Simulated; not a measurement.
# ZnS: single-point calculation

- system: ZnS (2 atoms in the cell)
- method: DFT, PBE, plane waves, PAW, no spin polarisation

The structure was built on a prototype by a generator. The geometry comes from this level: r2SCAN. It belongs to a series of runs on one base structure; here: scf.mixing.preconditioner = resta. Figures and captions count atoms from 1; the log counts them from 0 in places.

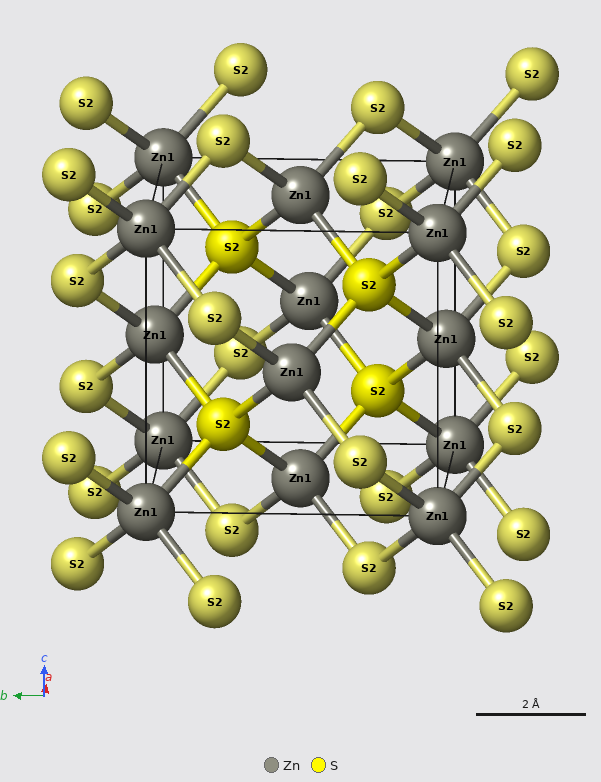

*The structure (ball-and-stick view of the cell 4 times as large as that of the calculation, set on its symmetry axes, seen at an oblique angle; neighbours outside the cell are drawn fainter; atoms are numbered from 1 in the order of the input). An atom can appear more than once, as a periodic image.*

Near neighbours in the periodic cell (some may lie outside the picture): Zn has 4 S at 2.33 Å; S has 4 Zn at 2.33 Å.

### Summary

- outcome: converged
- space group (tolerance 0.01 Å): F-43m (216)
- electrons treated: 18
- free energy: −4222.7228 eV
- Fermi energy: 5.904 eV
- gap on the k-point mesh: 2.15 eV
- pressure: 2.30 GPa
- largest force (length of the vector): under 0.001 eV/Å
- hardware: 4 threads of Arm Neoverse N1, 112 GiB of memory available, shared host
- wall time: 0.67 s (CPU time 1.9 s)
- peak memory: 0.29 GiB

### Remarks

Settings chosen away from the usual ones: scf.mixing.preconditioner = resta.

### The input
```yaml
crystal:
  lattice:
    - [0.0, 2.6940858343, 2.6940858343]
    - [2.6940858343, 0.0, 2.6940858343]
    - [2.6940858343, 2.6940858343, 0.0]
  atoms:
    - { symbol: Zn, position: [0.0, 0.0, 0.0] }
    - { symbol: S, position: [0.25, 0.25, 0.25] }
kpoints:
  mp_grid: { grid: [6, 6, 6] }
hamiltonian:
  xc: pbe
scf:
  occupations: { method: fixed }
  n_extra_bands: 4
  mixing: { preconditioner: resta }
output:
  forces: true
  stress: true
  eigenvalues: true
```

Run as:
```bash
dft run input.yaml --threads 4 --pin off --max-ram 3686MiB --backend cpu --events-out ev --progress --plain --runs-dir out
```

### Log
```
scf.n_extra_bands = 4 over 9 filled bands (N_el = 18.0): the run solves 13 bands
Engine: dft, aarch64-unknown-linux-gnu
Pseudopotentials: kind: paw
Pseudopotential: Zn, paw, valence charge 12, recommended cutoff 420 eV (normal), Zn.paw
Pseudopotential: S, paw, valence charge 6, recommended cutoff 420 eV (normal), S.paw
Functional definition: PBE
  parameter kappa = 0.804
  parameter beta = 0.06672455060314922
  exchange = pbe_x(kappa = kappa, mu = beta*pi^2/3)
  correlation = pbe_c(beta = beta)
Crystal: 2 atoms, lattice volume = 39.108 Å³
Basis set: ecut = 420 eV, 749 PW (Γ), exchange–correlation on 54×54×54 points (8 copies of the dense FFT grid, shifted against one another)
Bands: 13, of which v1, the nominal top of the filled ones, is band 9 counted from 1 (8 counted from 0)
Symmetry: 24 space group operations
Space group: F-43m (ITA 216), of the structure as read, at distance tolerance 3.4e-5 Å
k-points: 16 of 216 (time reversal used)
Non-local potential: Zn, projectors of the file, l = 0: 2, l = 1: 2, l = 2: 3, l = 3: 1
Non-local potential: S, projectors of the file, l = 0: 2, l = 1: 2, l = 2: 2
PAW form: soft (Blöchl's): semilocal exchange-correlation on the pseudo side does not see the compensation charge
PAW one-centre angular grid: Zn, 590 points (default); XC on 64 Gauss nodes
PAW one-centre angular grid: S, 110 points (default); XC on 64 Gauss nodes
Initial density: superposition of atomic densities (neutral atoms: chi_scale 0, normalization atom), corrected by the library's trained network
Initial wavefunctions: pseudopotential atomic-orbital guess
Functional: x = pbe(κ = 0.804, μ = 0.2195149727645171), c = pbe(β = 0.06672455060314922)
SCF iter   1: F=—  HF=-4222.722660 eV  |F-HF|=—  |Δ(HF+E_count)|=         —  Δρ=5.06e-4  dr2=1.13e-4  ethr=1.77e-3  ⟨swp⟩=4.8  Hψ=1103  notcnv=0  defer=28
preconditioner: resta → Resta (q_TF=auto, 2.397 Å⁻¹)  ε∞=5.2, the Penn estimate 5.2317270678147745  [insulator: Δε(μ)=2.140 eV  Ē_g=12.246 eV  ℏωp=25.2 eV]
SCF iter   2: F=—  HF=-4222.722798 eV  |F-HF|=—  |Δ(HF+E_count)|=   1.39e-4  Δρ=5.33e-4  dr2=8.77e-5  ethr=6.30e-7  ⟨swp⟩=2.7  Hψ=544  notcnv=0  defer=28
SCF iter   3: F=—  HF=-4222.722826 eV  |F-HF|=—  |Δ(HF+E_count)|=   2.74e-5  Δρ=1.43e-4  dr2=8.27e-6  ethr=4.87e-7  ⟨swp⟩=2.0  Hψ=338  notcnv=0  defer=28
SCF iter   4: F=—  HF=-4222.722830 eV  |F-HF|=—  |Δ(HF+E_count)|=   4.02e-6  Δρ=9.00e-5  dr2=3.19e-6  ethr=4.60e-8  ⟨swp⟩=2.0  Hψ=352  notcnv=0  defer=28
SCF iter   5: F=—  HF=-4222.722829 eV  |F-HF|=—  |Δ(HF+E_count)|=   6.68e-7  Δρ=1.89e-5  dr2=1.27e-7  ethr=1.77e-8  ⟨swp⟩=2.0  Hψ=286  notcnv=0  defer=28
SCF iter   6: F=-4222.722829 eV  HF=-4222.722829 eV  |F-HF|=1.77e-8  |Δ(HF+E_count)|=   1.93e-7  Δρ=6.21e-6  dr2=1.45e-8  ethr=5.56e-10  ⟨swp⟩=7.1  Hψ=1152  notcnv=0
SCF 1 converged in 6 iterations: F = -4222.722829 eV  dr2 = 1.45e-8
  greatest PAW one-centre occupation: 0.983 electrons in one spin orbital (limit 2), on the Zn atom at site 0 (counted from 0), in its partial waves of l = 2
```

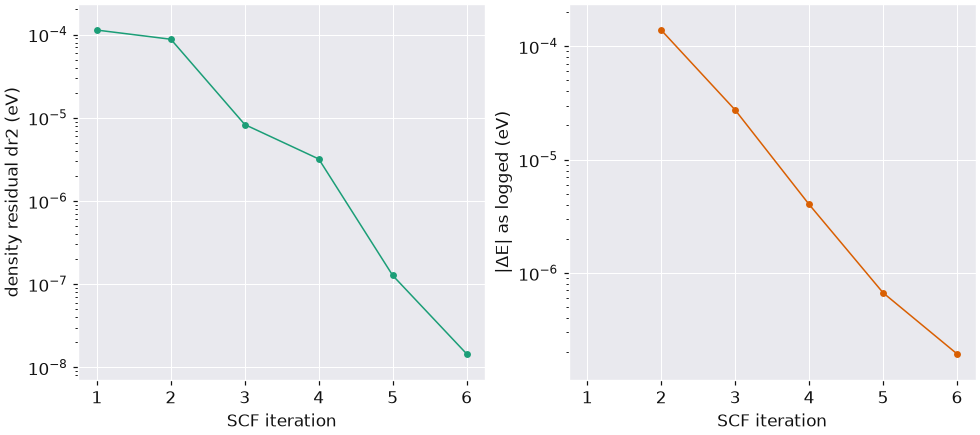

*Convergence of the self-consistent field: density residual dr2 and size of the energy change against the SCF iteration.*

The residual falls at every step.

```
SCF converged after 6 iterations
Free energy (F): -4222.722829 eV
Harris-Foulkes:  -4222.722829 eV  (|F-HF|=1.77e-8)
Internal energy: -4222.722829 eV  (E = F + TS)
E sigma→0 (E₀):  -4222.722829 eV
Fermi energy:    5.904286 eV
--- Per-component energies (eV) ---
  E_band       = 6.655604
  E_kinetic    = 238.622150
  E_local      = -2035.194673  (includes V_loc(G=0)·N_el)
  E_nonlocal   = 642.652407
  E_hartree    = 851.230613
  E_xc         = -234.564157
  E_vxc        = -139.771487  (∫ρ·V_xc dr)
  E_paw        = -2428.407569  (= ΣΔE_a)
  E_vpaw       = -402.112675  (= ΣTr[D̂ρ^β])
  E_aug_tail   = -0.000370  (compensation charges beyond the density's cutoff)
  E_ewald      = -1257.061230
  E_smearing   = -0.000000  (= −TS)
  E_closure    = 0.000000  (closes the sum)
  Σ components = -4222.722829   (vs F -4222.722829, Δ=0.00e0)
--- Forces (eV/Å), atoms counted from 1 ---
  atom   1  Zn     0.00000000     0.00000000    -0.00000000
  atom   2  S     -0.00000000     0.00000000    -0.00000000
  max |Σ_I F_I| component: 3.24e-17 eV/Å
--- Stress (GPa, compression-positive) ---
        2.303511       0.000000      -0.000000
       -0.000000       2.303511       0.000000
       -0.000000       0.000000       2.303511
  P = ⅓ Tr σ = 2.3035 GPa (23.035 kbar)
--- Band table (eV; the first three rows and the last of 16) ---
  k-point 0: bands = ["-7.3005", "-0.4678", "-0.4678", "-0.4678", "0.0430", "0.0430", "5.9043", "5.9043", "5.9043", "8.0510", "12.2654", "12.2654", "12.2654"]
  k-point 1: bands = ["-7.0947", "-0.4620", "-0.4318", "-0.4318", "0.0410", "0.0410", "4.2114", "5.6543", "5.6543", "9.1558", "12.2636", "12.6691", "12.6691"]
  k-point 2: bands = ["-6.6270", "-0.3718", "-0.3718", "-0.3068", "0.0550", "0.0550", "1.9840", "5.2199", "5.2199", "9.3555", "12.9143", "12.9143", "13.7531"]
  k-point 15: bands = ["-6.0328", "-0.3785", "-0.1666", "-0.0782", "0.0661", "0.4044", "1.2842", "3.2395", "3.2736", "10.7322", "11.2584", "14.9083", "14.9242"]
```

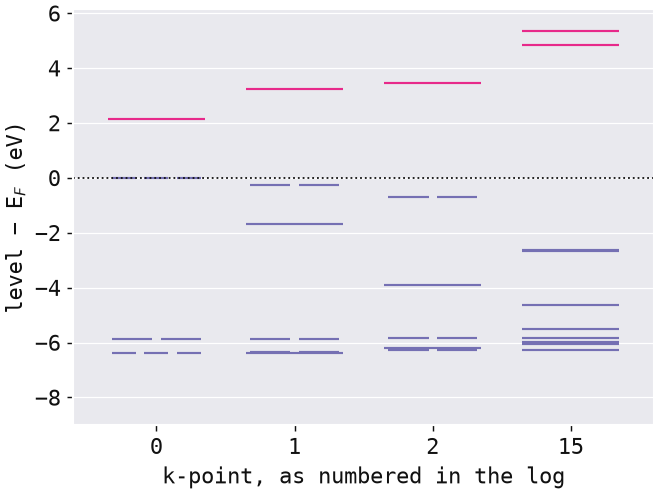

*Kohn–Sham levels near the Fermi level (dotted) at the few k-points that the log prints; levels within 0.02 eV of each other stand side by side.*

Among these points the highest filled and lowest empty levels are 2.15 eV apart, which is the gap on the mesh.
